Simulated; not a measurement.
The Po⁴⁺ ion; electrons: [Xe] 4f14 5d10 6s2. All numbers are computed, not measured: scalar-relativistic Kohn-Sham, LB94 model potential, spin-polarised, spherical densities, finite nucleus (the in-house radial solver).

```
Z 84
configuration [Hg] 6p0 7s0
relativity scalar-relativistic
functional lda,pw
spin polarised
nucleus finite rms 5.5628 fm
c 137.035999084
```

Wanted: the number of electrons inside radius r (solid) and the radial density 4πr²ρ (dashed).

The count levels off at 80 electrons. Half of them lie within 0.344 bohr, 90 % within 1.14 bohr and 99 % within 2.16 bohr. The radial density has minima at 0.0198, 0.0851 and 0.241 bohr, where the count stands at 1.9, 10.9 and 30.1; these part the shells that the density resolves.

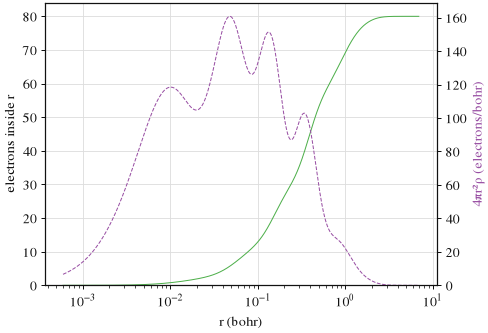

Timing: the run behind this took 0.26 s of wall time on one thread (processor not recorded).
